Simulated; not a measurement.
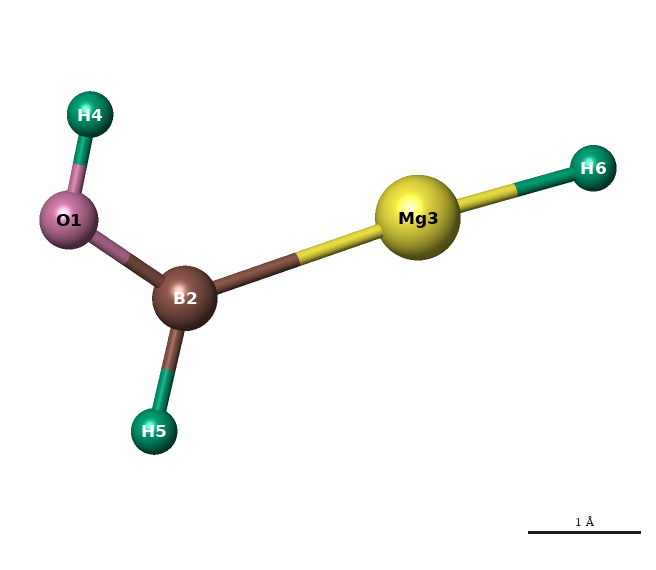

The view is orthographic, and the bar gives the scale. The geometry was computed by an optimisation with PBE-D4/def2-SVP. No frequency run is at hand to confirm it as a minimum.

Reconstruct the coordinates (Å) as seen: x to the right, y up, z towards the viewer, origin at the mean of the atomic positions.

```xyz
6
BH3MgO
O   -1.64   0.20   0.68
B   -0.60  -0.51   0.15
Mg   1.50   0.22  -0.55
H   -1.45   1.14   0.77
H   -0.88  -1.71   0.05
H    3.08   0.66  -1.09
```

Cost: a run of the calculation behind this (6 atoms in its input) needed 18 s (wall time) on 2 threads of Arm Neoverse V2. The host was shared with other jobs. The program was a development build.
